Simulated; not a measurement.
## SiC/Be2C/Mg: a contact from a semiconductor to a metal

Aim: where the metal's Fermi level sits in the semiconductor's gap in SiC/Be2C/Mg, and what the stack passes. The semiconductor is SiC zinc blende(111), undoped, with its far face capped by hydrogen, and the metal is Mg hcp(0001), with Be2C fluorite(111) between them (whole trilayers). After relaxation the nearest pair at the metal is Mg–Be at 2.93 Å, at a slant. The common net has a side of 3.062 Å, which strains the semiconductor by -1.1 %, the layer between by +0.0 % and the metal by -4.0 %, against typed lattice constants near PBE's. The first steps treat the bulk crystals alone.

Main program and level: unnamed code; PBE DFT, plane waves, PAW files, in the first sound run; inputs show where later runs differ.

### Step 1. The structure

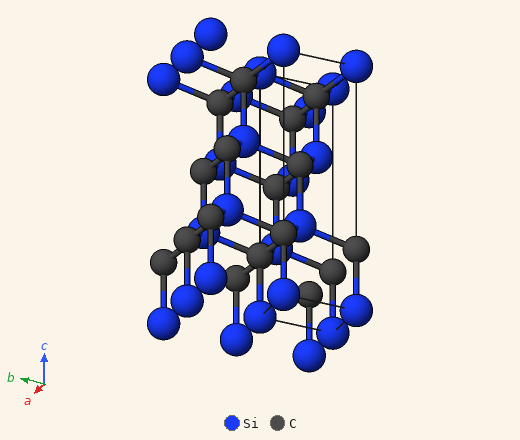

Start, viewed from a free direction; silicon blue, carbon dark grey. 2×2×1 cells are drawn. Bonds to atoms that aren't drawn are left out. Some periodic images of atoms are drawn too.

Structure file:

```cif
data_structure
_symmetry_space_group_name_H-M 'P 1'
_symmetry_Int_Tables_number 1
_cell_length_a 3.0620
_cell_length_b 3.0620
_cell_length_c 7.6466
_cell_angle_alpha 90.000
_cell_angle_beta 90.000
_cell_angle_gamma 120.000
_cell_volume 62.09
loop_
_atom_site_label
_atom_site_type_symbol
_atom_site_fract_x
_atom_site_fract_y
_atom_site_fract_z
_atom_site_occupancy
Si1 Si 0.00000 0.00000 0.00000 1
C2 C 0.00000 0.00000 0.25000 1
Si3 Si 0.33333 0.66667 0.33333 1
C4 C 0.33333 0.66667 0.58333 1
Si5 Si 0.66667 0.33333 0.66667 1
C6 C 0.66667 0.33333 0.91667 1
```

### Step 2. The strained electrode, 6 atoms, electrode SiC zinc blende(111)

The electrode is held to the junction's net and relaxed along the normal; its spacing is used for the ideal lead layers.

Contents of input.yaml:

```yaml
crystal:
  lattice:
    - [3.062, 0.0, 0.0]
    - [-1.531, 2.6517697864, 0.0]
    - [0.0, 0.0, 7.6466139985]
  atoms:
    - { symbol: Si, position: [0.0, 0.0, 0.0] }
    - { symbol: C, position: [0.0, 0.0, 0.25] }
    - { symbol: Si, position: [0.3333333333, 0.6666666667, 0.3333333333] }
    - { symbol: C, position: [0.3333333333, 0.6666666667, 0.5833333333] }
    - { symbol: Si, position: [0.6666666667, 0.3333333333, 0.6666666667] }
    - { symbol: C, position: [0.6666666667, 0.3333333333, 0.9166666667] }
kpoints:
  mp_grid: { grid: [12, 12, 4] }
scf:
  occupations: { method: fermi_dirac, width: 0.1 }
  max_iter: 150
hamiltonian:
  xc: pbe
relax:
  f_tol: 0.01
  max_steps: 40
  cell: { fix: [a, b, angles] }
```

On the command line:

```bash
> dft run input.yaml --threads 4 --pin off --max-ram 10240MiB --backend cpu --events-out ev --progress --plain --runs-dir out
```

Numbers of over 12 decimals in the logs are rounded to 6 here.

What it wrote:

```text
Engine: dft, aarch64-unknown-linux-gnu
Pseudopotentials: kind: paw
Pseudopotential: Si, paw, valence charge 4, recommended cutoff 420 eV (normal), Si.paw
Pseudopotential: C, paw, valence charge 4, recommended cutoff 420 eV (normal), C.paw
Functional definition: PBE
  parameter kappa = 0.804
  parameter beta = 0.066725
  exchange = pbe_x(kappa = kappa, mu = beta*pi^2/3)
  correlation = pbe_c(beta = beta)
Crystal: 6 atoms, lattice volume = 62.088 Å³
Basis set: ecut = 420 eV, 1213 PW (Γ), exchange–correlation on 48×48×108 points (8 copies of the dense FFT grid, shifted against one another)
Bands: 18, of which v1, the nominal top of the filled ones, is band 12 counted from 1 (11 counted from 0)
Symmetry: 18 space group operations
Space group: R3m (ITA 160), of the structure as read, at distance tolerance 4.0e-5 Å
k-points: 69 of 576 (time reversal used)
Non-local potential: Si, projectors of the file, l = 0: 2, l = 1: 2, l = 2: 2
Non-local potential: C, projectors of the file, l = 0: 2, l = 1: 2, l = 2: 1
PAW form: soft (Blöchl's): semilocal exchange-correlation on the pseudo side does not see the compensation charge
PAW one-centre angular grid: Si, 110 points (default); XC on 64 Gauss nodes
PAW one-centre angular grid: C, 110 points (default); XC on 64 Gauss nodes
Initial density: superposition of atomic densities (neutral atoms: chi_scale 0, normalization atom), corrected by the library's trained network
Initial wavefunctions: pseudopotential atomic-orbital guess
Functional: x = pbe(κ = 0.804, μ = 0.219515), c = pbe(β = 0.066725)
SCF iter   1: F=—  HF=-2661.445163 eV  |F-HF|=—  |Δ(HF+E_count)|=         —  Δρ=2.25e-3  dr2=3.21e-3  ethr=1.77e-3  ⟨swp⟩=5.8  Hψ=7201  notcnv=0
preconditioner: auto → none  [insulator: Δε(μ)=1.292 eV  Ē_g=11.957 eV  σ=0.100 eV  W_gap=1.00  n_scr=4 (ndim 8)  ℏωp=23.1 eV  f_vac=0.000  D(μ)=0.00/eV (n_scr^D=0)  ε∞_Penn≈4.7]
SCF iter   2: F=—  HF=-2661.445259 eV  |F-HF|=—  |Δ(HF+E_count)|=   9.58e-5  Δρ=5.54e-4  dr2=5.37e-5  ethr=1.34e-5  ⟨swp⟩=2.3  Hψ=2575  notcnv=0
SCF iter   3: F=—  HF=-2661.445442 eV  |F-HF|=—  |Δ(HF+E_count)|=   1.83e-4  Δρ=2.57e-4  dr2=1.11e-5  ethr=2.24e-7  ⟨swp⟩=2.8  Hψ=1979  notcnv=0
iter 4 did not close the SCF: its close was put off for the readings that it lacked (scf_convergence_deferred on its scf_iter line)
SCF iter   4: F=-2661.445487 eV  HF=-2661.445487 eV  |F-HF|=1.77e-7  |Δ(HF+E_count)|=   4.53e-5  Δρ=1.35e-5  dr2=5.08e-8  ethr=4.62e-8  ⟨swp⟩=2.0  Hψ=1946  notcnv=0
iter 5 did not close the SCF: its close was put off for the readings that it lacked (scf_convergence_deferred on its scf_iter line)
SCF iter   5: F=-2661.445487 eV  HF=-2661.445487 eV  |F-HF|=8.09e-10  |Δ(HF+E_count)|=   1.98e-7  Δρ=1.78e-6  dr2=1.58e-9  ethr=2.12e-10  ⟨swp⟩=2.0  Hψ=1970  notcnv=0
SCF iter   6: F=-2661.445487 eV  HF=-2661.445487 eV  |F-HF|=9.23e-11  |Δ(HF+E_count)|=   1.06e-9  Δρ=4.27e-7  dr2=6.74e-11  ethr=6.57e-12  ⟨swp⟩=1.3  Hψ=3547  notcnv=0
SCF 1 converged in 6 iterations: F = -2661.445487 eV  dr2 = 6.74e-11
  greatest PAW one-centre occupation: 0.645 electrons in one spin orbital (limit 2), on the C atom at site 5 (counted from 0), in its partial waves of l = 0
relax step   1: F+E_penalty+E_count = -2661.44548731 eV  Δ(F+E_penalty+E_count) = +0.000e0 eV  max|allowed force component| = 1.678e-1 eV/Å  Δτ_max = 0.0000 Å  P = +3.336 GPa  Ω = 62.088 Å³  fix = [a, b, alpha, beta, gamma]  reactions: a +6.807, b +6.807 GPa  (6 SCF iters, dr2 threshold 1.00e-7 eV, accepted)
Crystal: 6 atoms, lattice volume = 61.856 Å³
Initial density: handed on by an earlier stage of this run
Initial wavefunctions: those handed on with the density
iter 1 solved again at ethr=3.42e-6 eV; its pass at ethr=3.10e-3 eV (dr2=8.20e-4 eV) is discarded
SCF iter   1: F=—  HF=-2661.449969 eV  |F-HF|=—  |Δ(HF+E_count)|=         —  Δρ=1.14e-3  dr2=8.77e-4  ethr=3.42e-6  ⟨swp⟩=2.8  Hψ=6910  notcnv=0
preconditioner: auto → none  [insulator: Δε(μ)=1.330 eV  Ē_g=12.000 eV  σ=0.100 eV  W_gap=1.00  n_scr=4 (ndim 8)  ℏωp=23.1 eV  f_vac=0.000  D(μ)=0.00/eV (n_scr^D=0)  ε∞_Penn≈4.7]
SCF iter   2: F=—  HF=-2661.449683 eV  |F-HF|=—  |Δ(HF+E_count)|=   2.86e-4  Δρ=2.84e-4  dr2=3.79e-5  ethr=3.42e-6  ⟨swp⟩=2.1  Hψ=1889  notcnv=0
SCF iter   3: F=—  HF=-2661.449708 eV  |F-HF|=—  |Δ(HF+E_count)|=   2.57e-5  Δρ=7.86e-5  dr2=2.00e-6  ethr=1.58e-7  ⟨swp⟩=2.2  Hψ=2088  notcnv=0
iter 4 did not close the SCF: its close was put off for the readings that it lacked (scf_convergence_deferred on its scf_iter line)
SCF iter   4: F=-2661.449709 eV  HF=-2661.449709 eV  |F-HF|=3.01e-8  |Δ(HF+E_count)|=   1.20e-7  Δρ=1.21e-5  dr2=3.70e-8  ethr=8.33e-9  ⟨swp⟩=2.0  Hψ=2070  notcnv=0
iter 5 did not close the SCF: its close was put off for the readings that it lacked (scf_convergence_deferred on its scf_iter line)
SCF iter   5: F=-2661.449709 eV  HF=-2661.449709 eV  |F-HF|=7.31e-10  |Δ(HF+E_count)|=   3.32e-8  Δρ=1.43e-6  dr2=6.96e-10  ethr=1.54e-10  ⟨swp⟩=2.8  Hψ=2153  notcnv=0
SCF iter   6: F=-2661.449709 eV  HF=-2661.449709 eV  |F-HF|=2.27e-11  |Δ(HF+E_count)|=  8.55e-10  Δρ=2.47e-7  dr2=1.65e-11  ethr=2.90e-12  ⟨swp⟩=1.0  Hψ=3538  notcnv=0
SCF 2 converged in 6 iterations: F = -2661.449709 eV  dr2 = 1.65e-11
  greatest PAW one-centre occupation: 0.646 electrons in one spin orbital (limit 2), on the C atom at site 5 (counted from 0), in its partial waves of l = 0
relax step   2: F+E_penalty+E_count = -2661.44970862 eV  Δ(F+E_penalty+E_count) = -4.221e-3 eV  max|allowed force component| = 1.376e-1 eV/Å  Δτ_max = 0.0001 Å  P = +4.158 GPa  Ω = 61.856 Å³  energy of the carried Pulay correction = +4.177e-4 eV  fix = [a, b, alpha, beta, gamma]  reactions: a +6.979, b +6.979 GPa  (6 SCF iters, dr2 threshold 6.00e-7 eV, accepted)
Crystal: 6 atoms, lattice volume = 61.717 Å³
iter 1 solved again at ethr=2.31e-6 eV; its pass at ethr=3.10e-3 eV (dr2=5.53e-4 eV) is discarded
SCF iter   1: F=—  HF=-2661.451953 eV  |F-HF|=—  |Δ(HF+E_count)|=         —  Δρ=1.02e-3  dr2=6.25e-4  ethr=2.31e-6  ⟨swp⟩=2.7  Hψ=6809  notcnv=0
preconditioner: auto → none  [insulator: Δε(μ)=1.315 eV  Ē_g=12.016 eV  σ=0.100 eV  W_gap=1.00  n_scr=4 (ndim 8)  ℏωp=23.2 eV  f_vac=0.000  D(μ)=0.00/eV (n_scr^D=0)  ε∞_Penn≈4.7]
SCF iter   2: F=—  HF=-2661.451720 eV  |F-HF|=—  |Δ(HF+E_count)|=   2.33e-4  Δρ=2.84e-4  dr2=3.46e-5  ethr=2.31e-6  ⟨swp⟩=2.4  Hψ=1945  notcnv=0
SCF iter   3: F=—  HF=-2661.451729 eV  |F-HF|=—  |Δ(HF+E_count)|=   9.67e-6  Δρ=6.49e-5  dr2=1.22e-6  ethr=1.44e-7  ⟨swp⟩=2.6  Hψ=2050  notcnv=0
iter 4 did not close the SCF: its close was put off for the readings that it lacked (scf_convergence_deferred on its scf_iter line)
SCF iter   4: F=-2661.451729 eV  HF=-2661.451729 eV  |F-HF|=7.45e-9  |Δ(HF+E_count)|=   3.54e-8  Δρ=1.21e-5  dr2=4.23e-8  ethr=5.10e-9  ⟨swp⟩=2.1  Hψ=2046  notcnv=0
iter 5 did not close the SCF: its close was put off for the readings that it lacked (scf_convergence_deferred on its scf_iter line)
SCF iter   5: F=-2661.451729 eV  HF=-2661.451729 eV  |F-HF|=4.53e-10  |Δ(HF+E_count)|=   1.23e-8  Δρ=1.26e-6  dr2=5.01e-10  ethr=1.76e-10  ⟨swp⟩=2.2  Hψ=2077  notcnv=0
SCF iter   6: F=-2661.451729 eV  HF=-2661.451729 eV  |F-HF|=1.64e-11  |Δ(HF+E_count)|=  5.22e-10  Δρ=2.13e-7  dr2=1.12e-11  ethr=2.09e-12  ⟨swp⟩=1.0  Hψ=3520  notcnv=0
SCF 3 converged in 6 iterations: F = -2661.451729 eV  dr2 = 1.12e-11
relax step   3: F+E_penalty+E_count = -2661.45172934 eV  Δ(F+E_penalty+E_count) = -2.021e-3 eV  max|allowed force component| = 3.960e-2 eV/Å  Δτ_max = 0.0022 Å  P = +4.638 GPa  Ω = 61.717 Å³  energy of the carried Pulay correction = +6.682e-4 eV  fix = [a, b, alpha, beta, gamma]  reactions: a +6.914, b +6.914 GPa  (6 SCF iters, dr2 threshold 6.00e-7 eV, accepted)
[...]
relax step   4: F+E_penalty+E_count = -2661.45183903 eV  Δ(F+E_penalty+E_count) = -1.097e-4 eV  max|allowed force component| = 3.415e-3 eV/Å  Δτ_max = 0.0010 Å  P = +4.568 GPa  Ω = 61.733 Å³  energy of the carried Pulay correction = +6.391e-4 eV  fix = [a, b, alpha, beta, gamma]  reactions: a +6.820, b +6.820 GPa  (6 SCF iters, dr2 threshold 9.80e-8 eV, accepted)
[...]
relax step   5: F+E_penalty+E_count = -2661.45182716 eV  Δ(F+E_penalty+E_count) = +1.187e-5 eV  max|allowed force component| = 4.087e-5 eV/Å  Δτ_max = 0.0001 Å  P = +4.537 GPa  Ω = 61.741 Å³  energy of the carried Pulay correction = +6.243e-4 eV  fix = [a, b, alpha, beta, gamma]  reactions: a +6.804, b +6.804 GPa  (6 SCF iters, dr2 threshold 1.02e-8 eV, accepted)
Initial wavefunctions: pseudopotential atomic-orbital guess (no wavefunctions were taken with the density)
iter 1 solved again at ethr=7.74e-8 eV; its pass at ethr=3.10e-3 eV (dr2=1.86e-5 eV) is discarded
SCF iter   1: F=—  HF=-2661.451238 eV  |F-HF|=—  |Δ(HF+E_count)|=         —  Δρ=2.79e-5  dr2=6.69e-8  ethr=7.74e-8  ⟨swp⟩=3.0  Hψ=10496  notcnv=0
preconditioner: auto → none  [insulator: Δε(μ)=1.304 eV  Ē_g=12.010 eV  σ=0.100 eV  W_gap=1.00  n_scr=4 (ndim 8)  ℏωp=23.2 eV  f_vac=0.000  D(μ)=0.00/eV (n_scr^D=0)  ε∞_Penn≈4.7]
SCF iter   2: F=—  HF=-2661.451256 eV  |F-HF|=—  |Δ(HF+E_count)|=   1.78e-5  Δρ=1.42e-5  dr2=1.56e-8  ethr=2.79e-10  ⟨swp⟩=2.1  Hψ=2078  notcnv=0
SCF iter   3: F=—  HF=-2661.451256 eV  |F-HF|=—  |Δ(HF+E_count)|=   5.81e-8  Δρ=2.75e-6  dr2=7.77e-10  ethr=6.51e-11  ⟨swp⟩=2.1  Hψ=2040  notcnv=0
iter 4 did not close the SCF: its close was put off for the readings that it lacked (scf_convergence_deferred on its scf_iter line)
SCF iter   4: F=-2661.451256 eV  HF=-2661.451256 eV  |F-HF|=2.27e-11  |Δ(HF+E_count)|=   2.24e-9  Δρ=4.68e-7  dr2=5.34e-11  ethr=3.24e-12  ⟨swp⟩=2.6  Hψ=2119  notcnv=0
iter 5 did not close the SCF: its close was put off for the readings that it lacked (scf_convergence_deferred on its scf_iter line)
SCF iter   5: F=-2661.451256 eV  HF=-2661.451256 eV  |F-HF|=1.82e-12  |Δ(HF+E_count)|=  3.09e-11  Δρ=1.60e-7  dr2=7.02e-12  ethr=1.00e-12  ⟨swp⟩=1.0  Hψ=1242  notcnv=0
SCF iter   6: F=-2661.451256 eV  HF=-2661.451256 eV  |F-HF|=9.09e-13  |Δ(HF+E_count)|=  9.09e-13  Δρ=2.46e-8  dr2=1.91e-13  ethr=1.00e-12  ⟨swp⟩=2.8  Hψ=3834  notcnv=0
SCF 6 converged in 6 iterations: F = -2661.451256 eV  dr2 = 1.91e-13
relax step   6: F+E_penalty+E_count = -2661.45125563 eV  Δ(F+E_penalty+E_count) = +5.715e-4 eV  max|allowed force component| = 2.726e-5 eV/Å  Δτ_max = 0.0000 Å  P = +4.521 GPa  Ω = 61.741 Å³  fix = [a, b, alpha, beta, gamma]  reactions: a +6.795, b +6.795 GPa  stress off target by 2.77e-2 GPa on what of the cell is left free  SCF on the basis re-selected at this cell (its energy is not comparable with the rows above)  (6 SCF iters)
basis re-selected at this cell: Δ(F+E_penalty+E_count) = +5.715e-4 eV, ΔP = -0.016 GPa vs the last step (what re-selecting the basis moved, of the pressure what is left beyond the Pulay correction that the steps carried, after the strain that the cell walked since its last selection, with what the two solves' SCF thresholds leave and, on support functions, any second-order correction that the steps lacked; it is no m [...]
SCF converged after 6 iterations
Free energy (F): -2661.451256 eV
Harris-Foulkes:  -2661.451256 eV  (|F-HF|=9.09e-13)
Internal energy: -2661.451193 eV  (E = F + TS)
E sigma→0 (E₀):  -2661.451224 eV
Entropy (-TS):   -0.000063 eV (-0.010 meV/atom)
Fermi energy:    10.323045 eV
--- Per-component energies (eV) ---
  E_band       = 87.397049
  E_kinetic    = 408.053355
  E_local      = -312.239652  (includes V_loc(G=0)·N_el)
  E_nonlocal   = 155.758674
  E_hartree    = 96.016873
  E_xc         = -316.800247
  E_vxc        = -328.487491  (∫ρ·V_xc dr)
  E_paw        = -1836.350423  (= ΣΔE_a)
  E_vpaw       = -27.721629  (= ΣTr[D̂ρ^β])
  E_aug_tail   = 0.000039  (compensation charges beyond the density's cutoff)
  E_ewald      = -855.889812
  E_smearing   = -0.000063  (= −TS)
  E_closure    = -0.000000  (closes the sum)
  Σ components = -2661.451256   (vs F -2661.451256, Δ=0.00e0)
--- Forces (eV/Å), atoms counted from 1 ---
  atom   1  Si     0.00000000    -0.00000000    -0.00002702
  atom   2  C      0.00000000     0.00000000     0.00002751
  atom   3  Si     0.00000000    -0.00000000    -0.00002702
  atom   4  C      0.00000000     0.00000000     0.00002751
  atom   5  Si    -0.00000000    -0.00000000    -0.00002702
  atom   6  C      0.00000000     0.00000000     0.00002751
  max |Σ_I F_I| component: 1.47e-6 eV/Å
--- Stress (GPa, compression-positive) ---
        6.795109      -0.000000      -0.000000
        0.000000       6.795109      -0.000000
       -0.000000      -0.000000      -0.027690
  P = ⅓ Tr σ = 4.5208 GPa (45.208 kbar)
--- Relaxed structure (5 steps of the walk, 5 accepted, 1 SCFs on fresh bases) ---
  F+E_penalty+E_count = -2661.45125563 eV   max|allowed force component| = 2.726e-5 eV/Å   (the final SCF, on the basis selected at the relaxed cell)
  cell:  # Å, volume = 61.7409 Å³
    - [3.062000, 0, 0]
    - [-1.531000, 2.651770, 0]
    - [0, 0, 7.603824]
  atoms:
    - { symbol: Si, position: [0, 0, 0.000448966] }
    - { symbol: C, position: [0, 0, 0.249551] }
    - { symbol: Si, position: [0.333333, 0.666667, 0.333782] }
    - { symbol: C, position: [0.333333, 0.666667, 0.582884] }
    - { symbol: Si, position: [0.666667, 0.333333, 0.667116] }
    - { symbol: C, position: [0.666667, 0.333333, 0.916218] }
```

The job ended after 11 s (4 threads of Arm Neoverse V1, shared host; peak memory 0.43 GiB; 43 s of CPU time).

Relaxation path:

| step | energy less that of the first step (eV) | largest force component (eV/Å) | pressure (GPa) | volume (Å³) |
| --- | --- | --- | --- | --- |
| 1 | 0.0000 | 0.1678 | 3.34 | 62.09 |
| 2 | -0.0042 | 0.1376 | 4.16 | 61.86 |
| 3 | -0.0062 | 0.0396 | 4.64 | 61.72 |
| 4 | -0.0064 | 0.0034 | 4.57 | 61.73 |
| 5 | -0.0063 | 0.0000 | 4.54 | 61.74 |
| 6* | -0.0058 | 0.0000 | 4.52 | 61.74 |

Relaxation steps marked * repeat the geometry before them on a plane-wave basis chosen anew for their cell, so energy and pressure can jump there.

Forces are held to the 18 operations that the run works with; a distortion that breaks them can't arise in this run.

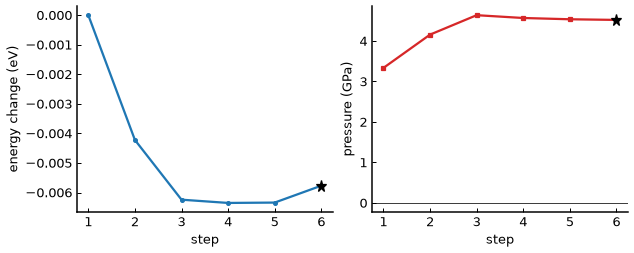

Energy and pressure along the relaxation. Stars mark steps on a basis chosen anew.

| conventional cell, symmetrised | before | after | change |
| --- | --- | --- | --- |
| a (Å) | 3.062 | 3.062 | +0.0 % |
| b (Å) | 3.062 | 3.062 | +0.0 % |
| c (Å) | 7.647 | 7.604 | -0.6 % |
| volume (Å³/atom) | 10.35 | 10.29 | -0.6 % |

Final coordinates:

```cif
data_structure
_symmetry_space_group_name_H-M 'P 1'
_symmetry_Int_Tables_number 1
_cell_length_a 3.0620
_cell_length_b 3.0620
_cell_length_c 7.6038
_cell_angle_alpha 90.000
_cell_angle_beta 90.000
_cell_angle_gamma 120.000
_cell_volume 61.74
loop_
_atom_site_label
_atom_site_type_symbol
_atom_site_fract_x
_atom_site_fract_y
_atom_site_fract_z
_atom_site_occupancy
Si1 Si 0.00000 0.00000 0.00045 1
C2 C 0.00000 0.00000 0.24955 1
Si3 Si 0.33333 0.66667 0.33378 1
C4 C 0.33333 0.66667 0.58288 1
Si5 Si 0.66667 0.33333 0.66712 1
C6 C 0.66667 0.33333 0.91622 1
```

This step gave:

```yaml
free_energy: -2661.4513 eV
fermi_energy: 10.32 eV
pressure: 4.521 GPa
```

The relaxation ends with a largest force component of 2.7e-5 eV/Å.

(Continued in part 2 of 5.)

[Logs are printed without paths, hosts, clocks, repeated set-up lines and the standing remarks that a program may print on its own settings, such as how far it seeks lower states.]

[Hosts, paths, dates, database ids (printed as entryN), source tags and the programs' standing remarks are cut or masked in the printed files.]
